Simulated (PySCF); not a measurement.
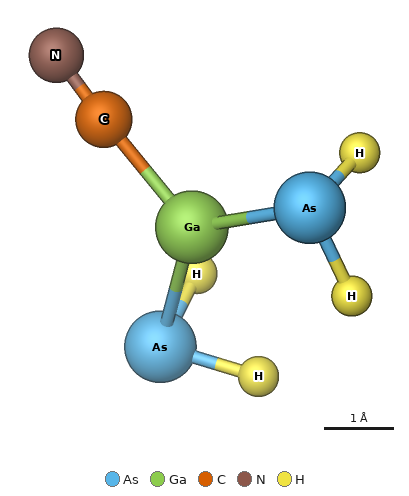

Figure 1. The input geometry (ball-and-stick view, seen at a tilt). Sticks mark near contacts.

## Geometry relaxation, with input and output: CH4As2GaN

- system: CH4As2GaN, SMILES N#[C][Ga]([AsH2])[AsH2]
- method: PBE0-D3(BJ)/def2-SVP geometry optimisation, gas phase (PySCF 2.14.0)

**The input**
```
{"job": {"xc": "PBE0", "basis": "def2-SVP", "d3": "d3bj", "grid": 1, "kind": "geom", "shake": 0.01}, "charge": 0, "multiplicity": 1}
As     1.435034    -1.546611     1.213269
Ga     0.199483     0.409193     0.232000
As    -0.091116     1.325052    -2.065027
C     -0.866554     1.421134     1.630613
N     -1.532729     1.965480     2.415882
H      0.038064    -2.136994     1.366497
H      1.461965    -2.059546    -0.211800
H      0.731378     0.112969    -2.510764
H     -1.331278     0.486177    -2.079220
```

The first line tells a small driver script what to run in PySCF; the rest is the geometry in Å.

Run as:
```bash
OMP_NUM_THREADS=1 python <driver script> task.json out
```

**Log**
```
step   0  E = -6490.11054849  max force = 0.015579
step   1  E = -6490.11564646  max force = 0.008593
step   2  E = -6490.11666716  max force = 0.003493
step   3  E = -6490.11709494  max force = 0.002788
step   4  E = -6490.11772626  max force = 0.002142
step   5  E = -6490.11792155  max force = 0.001624
step   6  E = -6490.11815434  max force = 0.001627
step   7  E = -6490.11831900  max force = 0.001710
step   8  E = -6490.11840454  max force = 0.001099
step   9  E = -6490.11843293  max force = 0.000344
step  10  E = -6490.11844710  max force = 0.000491
step  11  E = -6490.11845541  max force = 0.000826
step  12  E = -6490.11845703  max force = 0.000954
step  13  E = -6490.11845987  max force = 0.000604
step  14  E = -6490.11846284  max force = 0.000289
optimisation converged
```

**Trajectory as extended XYZ (Å, eV, eV/Å), 15 frames, from step=0 to step=14**
```
9
Properties=species:S:1:pos:R:3:forces:R:3 step=0 energy=-176604.90345
As    1.4350   -1.5466    1.2133   -0.4979   0.8011  -0.4110
Ga    0.1995    0.4092    0.2320   -0.1349   0.2688   0.5445
As   -0.0911    1.3251   -2.0650    0.7834  -0.1832   0.6855
C    -0.8666    1.4211    1.6306    0.1630  -0.3051  -0.3658
N    -1.5327    1.9655    2.4159    0.1857  -0.1023  -0.1677
H     0.0381   -2.1370    1.3665   -0.1103  -0.0580   0.1734
H     1.4620   -2.0596   -0.2118    0.2225  -0.2369  -0.2150
H     0.7314    0.1130   -2.5108    0.0013   0.1054  -0.2024
H    -1.3313    0.4862   -2.0792   -0.6128  -0.2898  -0.0415
9
Properties=species:S:1:pos:R:3:forces:R:3 step=1 energy=-176605.04217
As    1.2159   -1.3528    1.4182    0.1550  -0.3514  -0.1270
Ga    0.1769    0.4502    0.2618   -0.0896  -0.0041  -0.3566
As    0.2507    1.0950   -2.0510   -0.2492   0.0086  -0.0996
C    -1.0566    1.5290    1.3046   -0.0960   0.0786   0.4419
N    -1.7228    2.0999    2.0679   -0.0137   0.0242  -0.1625
H    -0.1654   -2.0020    1.5302    0.0217   0.0614   0.0545
H     1.4801   -2.0503    0.0722    0.0103   0.0863   0.2273
H     0.9811   -0.1691   -2.4733    0.0789  -0.0879   0.0222
H    -1.1156    0.3772   -2.1391    0.1827   0.1842  -0.0002
9
Properties=species:S:1:pos:R:3:forces:R:3 step=2 energy=-176605.06994
As    1.2403   -1.3797    1.4216   -0.0206   0.0929  -0.0435
Ga    0.1587    0.4281    0.2382   -0.0584  -0.0078  -0.0838
As    0.2369    1.1249   -2.0709    0.0383  -0.0336   0.0401
C    -1.0615    1.5203    1.3202    0.1151  -0.1383   0.1796
N    -1.7240    2.1045    2.0756   -0.0507   0.0598  -0.0888
H    -0.1395   -2.0165    1.5777    0.0004   0.0040   0.0302
H     1.5006   -2.1049    0.1073    0.0085  -0.0329  -0.0155
H     0.9649   -0.1490   -2.4938   -0.0231   0.0138   0.0125
H    -1.1321    0.4493   -2.1846   -0.0097   0.0420  -0.0309
9
Properties=species:S:1:pos:R:3:forces:R:3 step=3 energy=-176605.08159
As    1.2575   -1.3834    1.4113   -0.0238   0.1265  -0.0091
Ga    0.1488    0.4068    0.2253   -0.0498   0.0283  -0.0253
As    0.2359    1.1462   -2.0713    0.1057  -0.0275   0.0693
C    -1.0528    1.4930    1.3387    0.1137  -0.1433   0.0884
N    -1.7193    2.0899    2.0803   -0.0446   0.0536  -0.0562
H    -0.1164   -2.0163    1.6197    0.0029  -0.0108   0.0168
H     1.5009   -2.1414    0.1151   -0.0081  -0.0490  -0.0488
H     0.9380   -0.1386   -2.5057   -0.0372   0.0201  -0.0108
H    -1.1481    0.5209   -2.2220   -0.0589   0.0021  -0.0243
9
Properties=species:S:1:pos:R:3:forces:R:3 step=4 energy=-176605.09877
As    1.3022   -1.3895    1.3746    0.0142   0.0748   0.0115
Ga    0.1328    0.3639    0.2036   -0.0110   0.0241   0.0543
As    0.2493    1.1887   -2.0587    0.1102  -0.0244   0.0398
C    -1.0297    1.4222    1.3815    0.0282  -0.0536  -0.0606
N    -1.7146    2.0468    2.0821   -0.0111   0.0154   0.0099
H    -0.0461   -2.0132    1.7208    0.0025  -0.0159   0.0034
H     1.4783   -2.2262    0.1162   -0.0326  -0.0260  -0.0407
H     0.8516   -0.1257   -2.5475   -0.0376   0.0184  -0.0268
H    -1.1796    0.7101   -2.2814   -0.0628  -0.0127   0.0092
9
Properties=species:S:1:pos:R:3:forces:R:3 step=5 energy=-176605.10408
As    1.3269   -1.3937    1.3550    0.0297   0.0171   0.0053
Ga    0.1351    0.3490    0.1991    0.0105  -0.0050   0.0564
As    0.2664    1.1993   -2.0498    0.0581  -0.0067   0.0095
C    -1.0213    1.3925    1.3911   -0.0239   0.0114  -0.0835
N    -1.7190    2.0246    2.0723    0.0075  -0.0064   0.0286
H    -0.0060   -2.0094    1.7676    0.0023  -0.0053   0.0027
H     1.4527   -2.2581    0.1078   -0.0273  -0.0069  -0.0201
H     0.7976   -0.1303   -2.5743   -0.0244   0.0014  -0.0170
H    -1.1880    0.8032   -2.2773   -0.0324   0.0004   0.0181
9
Properties=species:S:1:pos:R:3:forces:R:3 step=6 energy=-176605.11041
As    1.3649   -1.4055    1.3268    0.0344  -0.0433  -0.0092
Ga    0.1484    0.3322    0.1968    0.0278  -0.0436   0.0488
As    0.2976    1.2043   -2.0385   -0.0129   0.0210  -0.0238
C    -1.0140    1.3600    1.3908   -0.0642   0.0744  -0.0837
N    -1.7306    1.9953    2.0493    0.0251  -0.0267   0.0414
H     0.0547   -2.0025    1.8284   -0.0004   0.0073   0.0032
H     1.4070   -2.2960    0.0902   -0.0125   0.0145   0.0065
H     0.7073   -0.1473   -2.6097   -0.0096  -0.0181  -0.0004
H    -1.1910    0.9365   -2.2427    0.0123   0.0146   0.0173
9
Properties=species:S:1:pos:R:3:forces:R:3 step=7 energy=-176605.11489
As    1.3994   -1.4236    1.3016    0.0216  -0.0556  -0.0135
Ga    0.1672    0.3188    0.1972    0.0259  -0.0563   0.0325
As    0.3273    1.2010   -2.0319   -0.0443   0.0352  -0.0297
C    -1.0093    1.3411    1.3800   -0.0605   0.0879  -0.0608
N    -1.7401    1.9731    2.0260    0.0305  -0.0316   0.0394
H     0.1090   -1.9963    1.8761   -0.0032   0.0114   0.0028
H     1.3609   -2.3254    0.0723   -0.0002   0.0178   0.0156
H     0.6136   -0.1684   -2.6338   -0.0024  -0.0238   0.0076
H    -1.1837    1.0568   -2.1961    0.0326   0.0149   0.0062
9
Properties=species:S:1:pos:R:3:forces:R:3 step=8 energy=-176605.11722
As    1.4205   -1.4419    1.2854    0.0019  -0.0279  -0.0077
Ga    0.1834    0.3104    0.1987    0.0107  -0.0373   0.0068
As    0.3465    1.1941   -2.0316   -0.0333   0.0217  -0.0125
C    -1.0043    1.3379    1.3670   -0.0256   0.0565  -0.0290
N    -1.7389    1.9631    2.0152    0.0246  -0.0214   0.0267
H     0.1404   -1.9927    1.9022   -0.0042   0.0078   0.0014
H     1.3263   -2.3426    0.0589    0.0038   0.0063   0.0098
H     0.5430   -0.1874   -2.6431    0.0003  -0.0154   0.0084
H    -1.1726    1.1361   -2.1614    0.0218   0.0096  -0.0037
9
Properties=species:S:1:pos:R:3:forces:R:3 step=9 energy=-176605.11799
As    1.4238   -1.4514    1.2802   -0.0100   0.0004  -0.0005
Ga    0.1892    0.3076    0.1985   -0.0014  -0.0084  -0.0099
As    0.3513    1.1887   -2.0349   -0.0079  -0.0013   0.0036
C    -0.9974    1.3449    1.3613    0.0048   0.0177  -0.0081
N    -1.7259    1.9649    2.0212    0.0148  -0.0067   0.0155
H     0.1433   -1.9910    1.9063   -0.0035   0.0019   0.0004
H     1.3128   -2.3487    0.0534    0.0010  -0.0049   0.0015
H     0.5158   -0.1996   -2.6414   -0.0006  -0.0041   0.0021
H    -1.1685    1.1616   -2.1534    0.0028   0.0053  -0.0046
9
Properties=species:S:1:pos:R:3:forces:R:3 step=10 energy=-176605.11838
As    1.4204   -1.4595    1.2761   -0.0158   0.0191   0.0058
Ga    0.1907    0.3045    0.1953   -0.0086   0.0191  -0.0185
As    0.3527    1.1832   -2.0401    0.0148  -0.0199   0.0125
C    -0.9846    1.3539    1.3601    0.0253  -0.0159   0.0068
N    -1.7007    1.9705    2.0365    0.0058   0.0071   0.0055
H     0.1384   -1.9886    1.9078   -0.0029  -0.0033  -0.0002
H     1.3007   -2.3578    0.0516   -0.0033  -0.0122  -0.0052
H     0.4934   -0.2105   -2.6413   -0.0025   0.0052  -0.0051
H    -1.1666    1.1814   -2.1546   -0.0128   0.0009  -0.0017
9
Properties=species:S:1:pos:R:3:forces:R:3 step=11 energy=-176605.11861
As    1.4116   -1.4706    1.2694   -0.0168   0.0272   0.0097
Ga    0.1908    0.2992    0.1878   -0.0099   0.0403  -0.0211
As    0.3545    1.1749   -2.0487    0.0305  -0.0306   0.0139
C    -0.9601    1.3652    1.3628    0.0354  -0.0425   0.0206
N    -1.6558    1.9795    2.0621   -0.0021   0.0196  -0.0059
H     0.1290   -1.9845    1.9122   -0.0027  -0.0067  -0.0007
H     1.2796   -2.3762    0.0521   -0.0075  -0.0150  -0.0097
H     0.4587   -0.2230   -2.6480   -0.0038   0.0107  -0.0098
H    -1.1640    1.2126   -2.1584   -0.0232  -0.0031   0.0030
9
Properties=species:S:1:pos:R:3:forces:R:3 step=12 energy=-176605.11865
As    1.3974   -1.4837    1.2611   -0.0116   0.0192   0.0081
Ga    0.1908    0.2937    0.1778   -0.0051   0.0431  -0.0148
As    0.3570    1.1643   -2.0595    0.0291  -0.0246   0.0060
C    -0.9259    1.3769    1.3695    0.0300  -0.0490   0.0287
N    -1.5969    1.9919    2.0920   -0.0057   0.0253  -0.0153
H     0.1150   -1.9788    1.9185   -0.0028  -0.0059  -0.0012
H     1.2498   -2.4011    0.0544   -0.0091  -0.0111  -0.0094
H     0.4169   -0.2349   -2.6611   -0.0035   0.0085  -0.0084
H    -1.1600    1.2487   -2.1614   -0.0213  -0.0054   0.0064
9
Properties=species:S:1:pos:R:3:forces:R:3 step=13 energy=-176605.11873
As    1.3836   -1.4918    1.2563   -0.0034   0.0010   0.0025
Ga    0.1916    0.2933    0.1718    0.0008   0.0245  -0.0033
As    0.3584    1.1570   -2.0666    0.0122  -0.0059  -0.0042
C    -0.9001    1.3854    1.3775    0.0147  -0.0311   0.0252
N    -1.5557    2.0050    2.1102   -0.0024   0.0200  -0.0179
H     0.0996   -1.9751    1.9192   -0.0028  -0.0020  -0.0010
H     1.2278   -2.4159    0.0553   -0.0075  -0.0031  -0.0049
H     0.3977   -0.2417   -2.6703   -0.0023   0.0008  -0.0021
H    -1.1584    1.2610   -2.1619   -0.0092  -0.0043   0.0056
9
Properties=species:S:1:pos:R:3:forces:R:3 step=14 energy=-176605.11881
As    1.3729   -1.4997    1.2513    0.0037  -0.0136  -0.0029
Ga    0.1949    0.2951    0.1695    0.0058   0.0001   0.0071
As    0.3602    1.1514   -2.0706   -0.0061   0.0123  -0.0096
C    -0.8801    1.3918    1.3848    0.0004  -0.0053   0.0148
N    -1.5279    2.0196    2.1175    0.0024   0.0104  -0.0147
H     0.0873   -1.9731    1.9182   -0.0035   0.0019  -0.0005
H     1.2070   -2.4251    0.0522   -0.0045   0.0029  -0.0001
H     0.3871   -0.2474   -2.6739   -0.0012  -0.0066   0.0039
H    -1.1572    1.2644   -2.1576    0.0030  -0.0022   0.0021
```

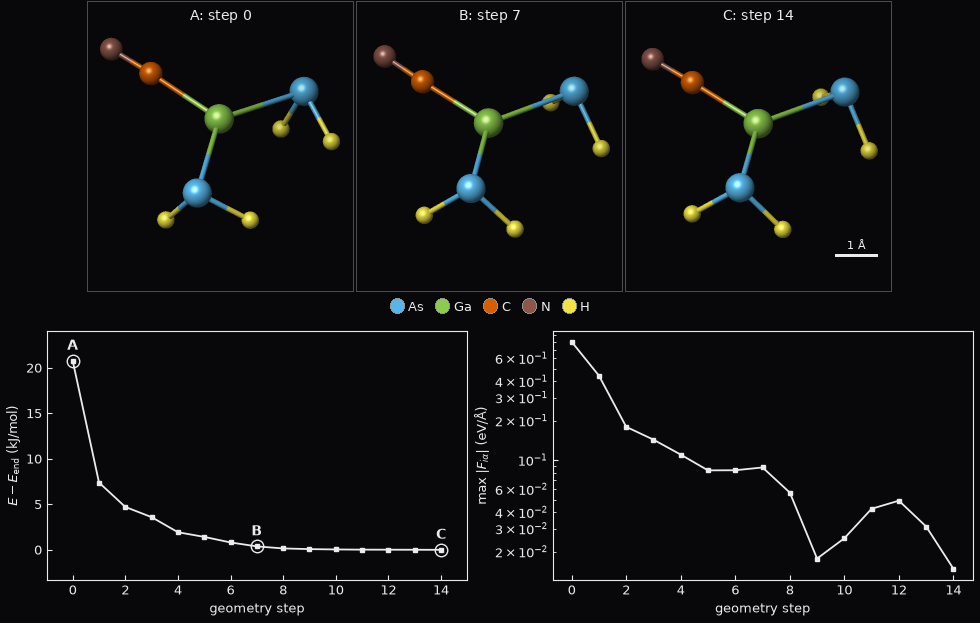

Figure 2. Frames of the relaxation (ball-and-stick view, seen at a tilt) above the curves, on which the letters mark them (steps are counted from 0).

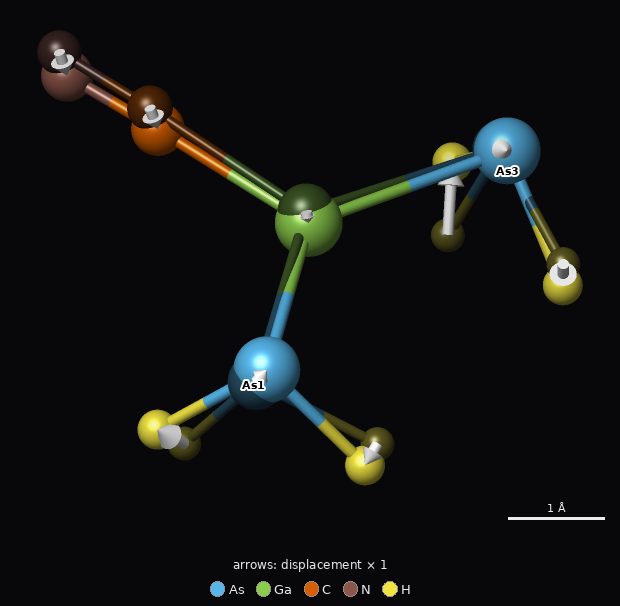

Figure 3. Start (faint) and end (solid) with the displacements as white arrows, at true length (ball-and-stick view, seen at a tilt). The two geometries are laid on each other by the best rigid fit. The energy falls by 20.8 kJ/mol in 14 geometry steps. The largest force component goes from 0.8 to 0.015 eV/Å. H9 moves most after the best rigid fit: 0.77 Å. Largest moves by element: H 0.77 Å, N 0.31 Å, As 0.30 Å, C 0.28 Å, Ga 0.12 Å. Among the contacts that change: As1–Ga2 2.513 → 2.404 Å, Ga2–As3 2.490 → 2.404 Å, Ga2–C4 2.029 → 1.958 Å, As3–H9 1.497 → 1.524 Å. Among the angles that change: Ga2–As1–H7 84.5° → 92.6°, Ga2–As3–H8 85.1° → 92.5°, Ga2–As1–H6 83.7° → 90.9°. (Atoms are counted from 1 in the order of the input.)

**Results in brief**

- outcome: converged
- total energy: −6490.118463 hartree
- dipole moment: 3.96 D
- point group: Cs
- hardware: 1 CPU thread, shared host
- wall time: 8.2 min
- peak memory: 0.67 GiB

Hardware: one thread of Intel Xeon at 2.5 GHz. The machine was shared with other jobs.
